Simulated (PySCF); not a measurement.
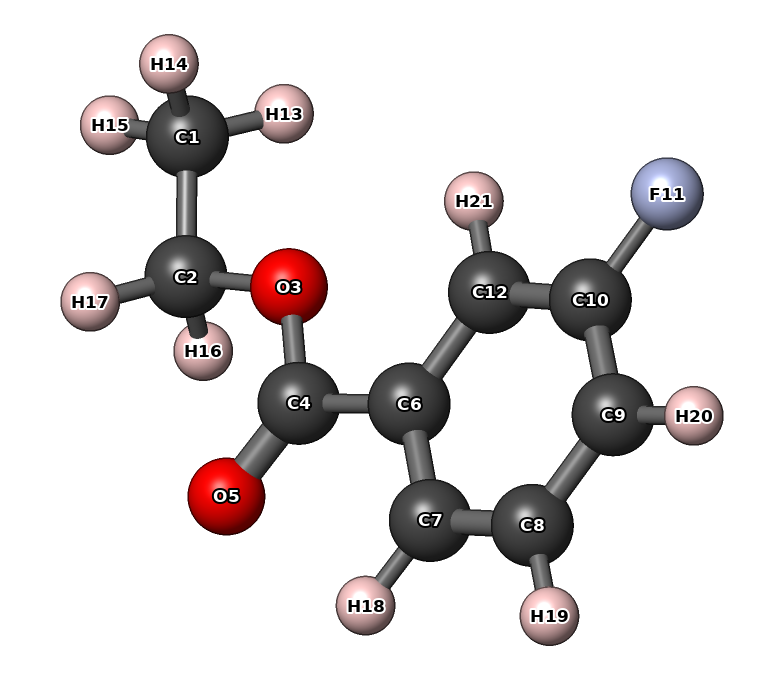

The thickness of each stick grows with its Mayer bond order. The geometry was computed by an optimisation with PBE0-D3(BJ)/def2-SVP. No frequency run is at hand to confirm it as a minimum. Level of theory: PBE0/pcSseg-1 in chloroform (IEF-PCM) (PySCF 2.14.0).

Question. Which bond between heavy atoms has the highest Mayer bond order?

Answer. C4–O5, 1.90, at a length of 1.205 Å.

List the Mayer bond orders of C1–C2, C2–O3, O3–C4, C4–O5, C4–C6, C6–C7, C6–C12, C7–C8, C8–C9, C9–C10, C10–F11, C10–C12 (bonds between heavy atoms, one of each equivalent set). Atoms whose distances differ by more than 0.02 Å in this geometry are listed apart.

```
   bond  Mayer order  length (Å)
  C1–C2         1.07       1.506
  C2–O3         0.83       1.426
  O3–C4         1.11       1.335
  C4–O5         1.90       1.205
  C4–C6         0.99       1.490
  C6–C7         1.41       1.398
 C6–C12         1.33       1.398
  C7–C8         1.43       1.392
  C8–C9         1.41       1.394
 C9–C10         1.43       1.391
C10–F11         0.88       1.332
C10–C12         1.41       1.387
```

Timing: the PBE0/pcSseg-1 NMR shielding run behind this (21 atoms in its input) took 2.7 min (wall time) on one thread (processor not recorded).
